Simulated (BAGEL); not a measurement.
**A workflow on C2H4AlCl (SMILES C=[CH][AlH][Cl])**

Aim: the energy (HF/def2-SVP), then the energy (NEVPT2(2,2)/def2-SVP), then a single-point energy (CASPT2(2,2)/def2-SVP) of C2H4AlCl. 

The calculation is run with BAGEL 1.2.2.

2 further runs of the same task are left out: 2 set aside as unsound or not needed.

### 1 The system as given

The species is C2H4AlCl (8 atoms), meant as a singlet with charge 0. SMILES: `C=[CH][AlH][Cl]`. One bond was lengthened or shortened from a relaxed shape.

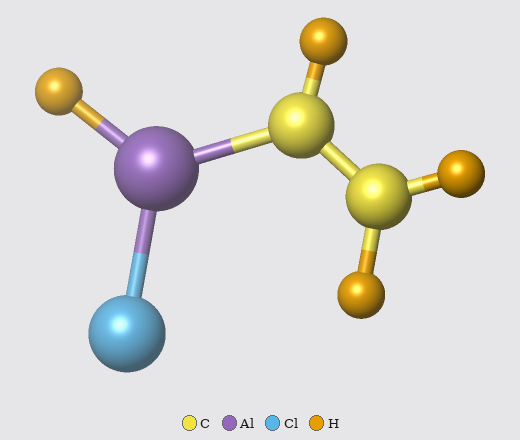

The structure, seen from a chosen angle (carbon yellow, aluminium purple, chlorine blue, hydrogen amber).

### 2 The energy at HF/def2-SVP (density fitting with svp-jkfit) (run 1)

File calc.json:

```json
{ "bagel" : [

{
  "title" : "molecule",
  "basis" : "svp",
  "df_basis" : "svp-jkfit",
  "angstrom" : "true",
  "geometry" : [
    { "atom" : "C", "xyz" : [   -0.241128,    1.359833,   -0.214526 ] },
    { "atom" : "C", "xyz" : [    0.574972,    0.534933,    0.446374 ] },
    { "atom" : "Al", "xyz" : [    0.398972,   -1.381267,    0.308774 ] },
    { "atom" : "Cl", "xyz" : [   -1.144828,   -2.100067,   -0.926826 ] },
    { "atom" : "H", "xyz" : [   -1.156200,    0.930300,   -0.951000 ] },
    { "atom" : "H", "xyz" : [   -0.157428,    2.443033,   -0.150526 ] },
    { "atom" : "H", "xyz" : [    1.346172,    0.992033,    1.066874 ] },
    { "atom" : "H", "xyz" : [    1.307172,   -2.443767,    1.037674 ] }
  ]
},
{
  "title" : "hf"
},
{
  "title" : "print",
  "file" : "orbitals.molden",
  "orbitals" : "true"
}

]}
```

Command:

```console
$ BAGEL_NUM_THREADS=1 BAGEL calc.json > calc.out
```

Log:

```text
* using 1 threads per process

  ===============================================================
  ===============================================================

  *** Geometry ***

  { "atom" : "C", "xyz" : [     -0.455666,      2.569712,     -0.405395 ] },
  { "atom" : "C", "xyz" : [      1.086540,      1.010877,      0.843525 ] },
  { "atom" : "Al", "xyz" : [      0.753948,     -2.610216,      0.583498 ] },
  { "atom" : "Cl", "xyz" : [     -2.163411,     -3.968551,     -1.751447 ] },
  { "atom" : "H", "xyz" : [     -2.184901,      1.758012,     -1.797130 ] },
  { "atom" : "H", "xyz" : [     -0.297496,      4.616663,     -0.284453 ] },
  { "atom" : "H", "xyz" : [      2.543896,      1.874671,      2.016100 ] },
  { "atom" : "H", "xyz" : [      2.470197,     -4.618050,      1.960920 ] },

  Number of auxiliary basis functions:      478

  Since a DF basis is specified, we compute 2- and 3-index integrals:
    o Being stored without compression. Storage requirement is 0.027 GB

  Number of basis functions:       84
  Number of electrons      :       46

    * METHOD: MOLECULE                             0.20

  *** RHF ***

  === Nuclear Repulsion ===
   172.4701272424

      * DIIS with orbital gradients will be used.

  === RHF iteration (svp) ===
      0       -779.13417281          0.01264315           0.06
      1       -779.22576151          0.00553173           0.06
      2       -779.24056378          0.00109051           0.06
      3       -779.24149606          0.00015039           0.06
      4       -779.24151479          0.00005175           0.06
      5       -779.24151676          0.00001374           0.07
      6       -779.24151691          0.00000544           0.06
      7       -779.24151693          0.00000111           0.06
      8       -779.24151694          0.00000038           0.06
      9       -779.24151694          0.00000014           0.06
     10       -779.24151694          0.00000006           0.06
     11       -779.24151694          0.00000002           0.06
     12       -779.24151694          0.00000001           0.06
    * SCF iteration converged.

    * Permanent dipole moment:
           (   -0.385733,    -0.593424,    -0.307587) a.u.

    * METHOD: HF                                   0.94

    * METHOD: PRINT                                0.01

  ===============================================================
```

Wall time 1.4 s (1 thread of Intel Xeon Platinum 8488C (Sapphire Rapids), shared host); peak memory 0.15 GiB.

### 3 A single-point energy at NEVPT2(2,2)/def2-SVP (density fitting with svp-jkfit) (run 2)

File job.json:

```json
{ "bagel": [

{
  "title": "molecule",
  "basis": "svp",
  "df_basis": "svp-jkfit",
  "angstrom": true,
  "geometry": [
    { "atom": "C", "xyz": [   -0.241128,    1.359833,   -0.214526 ] },
    { "atom": "C", "xyz": [    0.574972,    0.534933,    0.446374 ] },
    { "atom": "Al", "xyz": [    0.398972,   -1.381267,    0.308774 ] },
    { "atom": "Cl", "xyz": [   -1.144828,   -2.100067,   -0.926826 ] },
    { "atom": "H", "xyz": [   -1.156200,    0.930300,   -0.951000 ] },
    { "atom": "H", "xyz": [   -0.157428,    2.443033,   -0.150526 ] },
    { "atom": "H", "xyz": [    1.346172,    0.992033,    1.066874 ] },
    { "atom": "H", "xyz": [    1.307172,   -2.443767,    1.037674 ] }
  ]
},
{ "title": "hf" },
{ "title": "casscf", "nstate": 1, "nact": 2, "nclosed": 22, "active": [18, 29], "maxiter": 200, "natocc": true },
{ "title": "nevpt2", "nstate": 1, "nact": 2, "nclosed": 22, "active": [18, 29], "maxiter": 200, "natocc": true, "ncore": 12 },
{ "title": "print", "file": "orbitals.molden", "orbitals": true }

]}
```

Command:

```console
$ BAGEL_NUM_THREADS=1 BAGEL job.json > job.out
```

Log:

```text
* using 1 threads per process

  ===============================================================
  ===============================================================

  *** Geometry ***

  { "atom" : "C", "xyz" : [     -0.455666,      2.569712,     -0.405395 ] },
  { "atom" : "C", "xyz" : [      1.086540,      1.010877,      0.843525 ] },
  { "atom" : "Al", "xyz" : [      0.753948,     -2.610216,      0.583498 ] },
[... 4 lines of this table left out ...]
  { "atom" : "H", "xyz" : [      2.470197,     -4.618050,      1.960920 ] },

  Number of auxiliary basis functions:      478

  Since a DF basis is specified, we compute 2- and 3-index integrals:
    o Being stored without compression. Storage requirement is 0.027 GB

[... 18 lines left out ...]
    * SCF iteration converged.
[... 1 line left out ...]
    * Permanent dipole moment:
[... 27 lines left out ...]
    * Second-order optimization converged. *
[... 1 line left out ...]
     guess   0:   closed 1.                   open ..

  === FCI iteration ===

      0  0      -779.24118077     8.51e-02      0.00
      1  0      -779.26154759     7.50e-04      0.00
      2  0 *    -779.26155018     2.36e-16      0.00

     * ci vector, state   0, <S^2> = 0.0000
       2.     0.9929118134
       .2    -0.1188534008

    * METHOD: CASSCF                               2.94

    * freezing 12 orbitals

  === DF-NEVPT2 calculation ===

    * 3-index integral transformation done
    * assembly done

      NEVPT2 correlation energy:   -0.4374585352      0.14

          (+0)     -0.3864674940
          (+0)'    -0.0148344957
          (+1)     -0.0049176342
          (+1)'    -0.0000000000
          (+2)     -0.0001564138
          (-1)     -0.0224848420
          (-1)'     0.0000000000
          (-2)     -0.0085976555

      NEVPT2 total energy:       -779.6990087142

    * METHOD: NEVPT2                               0.25

    * METHOD: PRINT                                0.02

  ===============================================================
```

It took 4.8 s on 1 thread of Intel Xeon Platinum 8488C (Sapphire Rapids), shared host; peak memory 0.15 GiB.

### 4 A single-point energy at CASPT2(2,2)/def2-SVP (density fitting with svp-jkfit) (run 3)

File caspt2.json:

```json
{ "bagel" : [

{
  "title" : "molecule",
  "basis" : "svp",
  "df_basis" : "svp-jkfit",
  "angstrom" : true,
  "geometry" : [
    { "atom" : "C", "xyz" : [   -0.241128,    1.359833,   -0.214526 ] },
    { "atom" : "C", "xyz" : [    0.574972,    0.534933,    0.446374 ] },
    { "atom" : "Al", "xyz" : [    0.398972,   -1.381267,    0.308774 ] },
    { "atom" : "Cl", "xyz" : [   -1.144828,   -2.100067,   -0.926826 ] },
    { "atom" : "H", "xyz" : [   -1.156200,    0.930300,   -0.951000 ] },
    { "atom" : "H", "xyz" : [   -0.157428,    2.443033,   -0.150526 ] },
    { "atom" : "H", "xyz" : [    1.346172,    0.992033,    1.066874 ] },
    { "atom" : "H", "xyz" : [    1.307172,   -2.443767,    1.037674 ] }
  ]
},
{ "title" : "hf" },
{ "title" : "casscf", "nstate" : 1, "nact" : 2, "nclosed" : 22, "active" : [18, 29], "maxiter" : 200, "natocc" : true },
{ "title" : "print", "file" : "orbitals.molden", "orbitals" : true },
{ "title" : "smith", "method" : "caspt2", "ms" : true, "xms" : true, "sssr" : true, "shift" : 0.2, "shift_imag" : true, "ncore" : 12 }

]}
```

Command:

```console
$ BAGEL_NUM_THREADS=1 BAGEL caspt2.json > caspt2.out
```

Log:

```text
* using 1 threads per process

  ===============================================================
  ===============================================================

  *** Geometry ***

  { "atom" : "C", "xyz" : [     -0.455666,      2.569712,     -0.405395 ] },
  { "atom" : "C", "xyz" : [      1.086540,      1.010877,      0.843525 ] },
  { "atom" : "Al", "xyz" : [      0.753948,     -2.610216,      0.583498 ] },
[... 4 lines of this table left out ...]
  { "atom" : "H", "xyz" : [      2.470197,     -4.618050,      1.960920 ] },

  Number of auxiliary basis functions:      478

  Since a DF basis is specified, we compute 2- and 3-index integrals:
    o Being stored without compression. Storage requirement is 0.027 GB

[... 18 lines left out ...]
    * SCF iteration converged.
[... 1 line left out ...]
    * Permanent dipole moment:
[... 27 lines left out ...]
    * Second-order optimization converged. *
[... 9 lines left out ...]
     * ci vector, state   0, <S^2> = 0.0000
[... 16 lines left out ...]
    * Zeroth order energy : state  0       -1.1314359781
[... 4 lines left out ...]
       #      aibj      arbs      arbi      airj      risj      airs      arst      rist         Etot      error   time
[... 2 lines left out ...]
       0  -0.38487  -0.01028  -0.02315  -0.00541  -0.00023  -0.01278  -0.00000  -0.00000   -0.4367283  0.0015485   0.06
       1  -0.38510  -0.01034  -0.02324  -0.00556  -0.00025  -0.01313  -0.00000  -0.00000   -0.4376258  0.0002573   0.05
       2  -0.38512  -0.01034  -0.02324  -0.00556  -0.00025  -0.01314  -0.00000  -0.00000   -0.4376582  0.0000507   0.05
       3  -0.38512  -0.01034  -0.02324  -0.00556  -0.00025  -0.01314  -0.00000  -0.00000   -0.4376592  0.0000105   0.06
       4  -0.38512  -0.01034  -0.02324  -0.00556  -0.00025  -0.01314  -0.00000  -0.00000   -0.4376593  0.0000024   0.06
       5  -0.38512  -0.01034  -0.02324  -0.00556  -0.00025  -0.01314  -0.00000   0.00000   -0.4376593  0.0000005   0.07

      ------------------------------------------------------------------------------------------------------------------

    * CASPT2 energy : state  0     -779.7021426110
        w/o shift correction       -779.6992094409
        reference weight              0.8578958282

    * METHOD: SMITH                                0.53

  ===============================================================
```

It took 4.8 s on 1 thread of Intel Xeon Platinum 8488C (Sapphire Rapids), shared host; peak memory 0.16 GiB.

### 5 Outcome

```
                                 quantity          value
         run 1, HF/def2-SVP: total energy  -779.24152 Eh
        run 1, HF/def2-SVP: dipole moment         1.96 D
          run 1, HF/def2-SVP: HOMO energy      -10.62 eV
          run 1, HF/def2-SVP: LUMO energy        1.48 eV
        run 1, HF/def2-SVP: HOMO–LUMO gap       12.10 eV
run 2, NEVPT2(2,2)/def2-SVP: total energy  -779.69901 Eh
run 3, CASPT2(2,2)/def2-SVP: total energy  -779.70214 Eh
```
